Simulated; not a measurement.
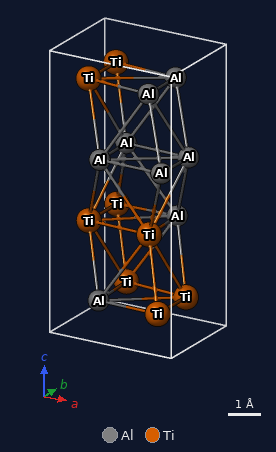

A crystal of TiAl (a generated structure, set up in P1) (coarse preliminary run), before the relaxation. A ball-and-stick model of the cell of the calculation, seen slightly off an axis.

Case: elements placed on the hcp lattice at random, relaxed further on a centred mesh.

Level of theory: DFT r2SCAN, scalar-relativistic, plane waves, PAW.

The input:
```yaml
crystal:
  lattice:
    - [2.855872638, -4.9715979345, -0.0161297284]
    - [2.8850206341, 4.988426538, 3.66657e-05]
    - [-0.0257489003, 0.0149338752, 9.0857126417]
  atoms:
    - { symbol: Al, position: [0.3281033999, 0.1640793553, 0.1240599264] }
    - { symbol: Al, position: [0.3360847942, 0.1683241647, 0.6241049769] }
    - { symbol: Al, position: [0.839934238, 0.173566883, 0.6221956305] }
    - { symbol: Al, position: [0.328375616, 0.6642132414, 0.6252191723] }
    - { symbol: Al, position: [0.8403216413, 0.665556741, 0.6221924498] }
    - { symbol: Al, position: [0.6625302672, 0.3313176317, 0.8692924835] }
    - { symbol: Al, position: [0.6704752321, 0.8352765234, 0.3789925459] }
    - { symbol: Al, position: [0.6602445108, 0.8300476021, 0.86972593] }
    - { symbol: Ti, position: [0.8186736908, 0.1522305635, 0.1231677983] }
    - { symbol: Ti, position: [0.3311333865, 0.6655631515, 0.1332612581] }
    - { symbol: Ti, position: [0.8189676397, 0.665503258, 0.1232425334] }
    - { symbol: Ti, position: [0.6672521217, 0.333775249, 0.3698893539] }
    - { symbol: Ti, position: [0.1720993636, 0.3320592865, 0.3742759916] }
    - { symbol: Ti, position: [0.168125303, 0.3357492532, 0.8781888081] }
    - { symbol: Ti, position: [0.1727604207, 0.8413787052, 0.3742334336] }
    - { symbol: Ti, position: [0.1682438795, 0.8332849738, 0.8781800878] }
  symmetry: { detect: false }
basis:
  ecutwfc: 500
kpoints:
  mp_grid: { grid: [4, 4, 3] }
hamiltonian:
  xc: r2scan
scf:
  occupations: { method: gaussian, width: 0.1 }
  lower_state_search: "off"
output:
  forces: true
  stress: true
  eigenvalues: true
relax:
  adjacent_minimum: "off"
  f_tol: 0.04
  max_steps: 25
  cell: { stress_tol: 0.3 }
```

Launched with:
```bash
dft run input.yaml --threads 4 --pin off --max-ram 9216MiB --backend cpu --events-out ev --progress --plain --runs-dir out
```

### What does the optimiser find from here?

Over 2 accepted moves (3 points after the start) the energy falls by 0.8 meV per atom. Largest force component: 0.18 eV/Å at the start, 0.017 eV/Å at the end. Pressure: −0.05 GPa at the start and 0.00 GPa at the end. At 1 point the geometry stayed and the basis and grid were re-selected for the new cell (energy shift of less than 0.05 meV per atom at most each time). The largest move relative to the cell is that of Ti10, 0.040 Å along [−2 −1 0]. By element the largest moves are Ti 0.040 Å, Al 0.010 Å. The drawn cell changes at constant volume: a 5.734 → 5.731 Å (0.0 %), b 5.763 → 5.796 Å (+0.6 %), c 9.086 → 9.056 Å (−0.3 %), γ 120.1° → 120.3°. Near-neighbour distances that change, for instance: Ti9–Ti10 2.945 → 2.909 Å, Ti10–Ti11 2.937 → 2.903 Å, Ti10–Ti11 (another image) 2.799 → 2.832 Å, Ti13–Ti15 2.933 → 2.961 Å. The space group stays Cm (No. 8). The run took 2.1 min on 4 threads of Intel(R) Xeon(R) Platinum 8259CL CPU @ 2.50GHz (Skylake/Cascade Lake) (shared host), peak memory 1.7 GiB.

Step by step:

```json
{"step": "0", "E − E(0), meV/atom": "0.00", "largest force component, eV/Å": "0.1819", "pressure, GPa": "-0.05", "volume, Å³/atom": "16.235", "note": ""}
{"step": "1", "E − E(0), meV/atom": "-0.56", "largest force component, eV/Å": "0.1173", "pressure, GPa": "0.05", "volume, Å³/atom": "16.225", "note": ""}
{"step": "2", "E − E(0), meV/atom": "-0.83", "largest force component, eV/Å": "0.0168", "pressure, GPa": "0.00", "volume, Å³/atom": "16.229", "note": ""}
{"step": "3", "E − E(0), meV/atom": "-0.83", "largest force component, eV/Å": "0.0168", "pressure, GPa": "0.00", "volume, Å³/atom": "16.229", "note": "same geometry, new basis"}
```

The structure at the end:

```
Al Ti
1.0
     2.83508   -4.98076   -0.01311
     2.90001    5.01830    0.00033
    -0.02049    0.01244    9.05638
Al Ti
8 8
Cartesian
  1.3988 -0.8064 1.1208
  1.4253 -0.8207 5.6550
  2.8708 -3.3010 5.6249
  2.8451 1.7050 5.6618
  4.2958 -0.8373 5.6251
  2.8277 -1.6298 7.8575
  4.3165 0.8558 3.4214
  4.2635 0.8870 7.8632
  2.7595 -3.3146 1.0996
  2.8315 1.7128 1.2064
  4.2527 -0.7340 1.1001
  2.8730 -1.6565 3.3485
  1.4449 0.8054 3.3987
  1.4347 0.8555 7.9391
  2.9280 3.3680 3.3993
  2.8787 3.3530 7.9392
```
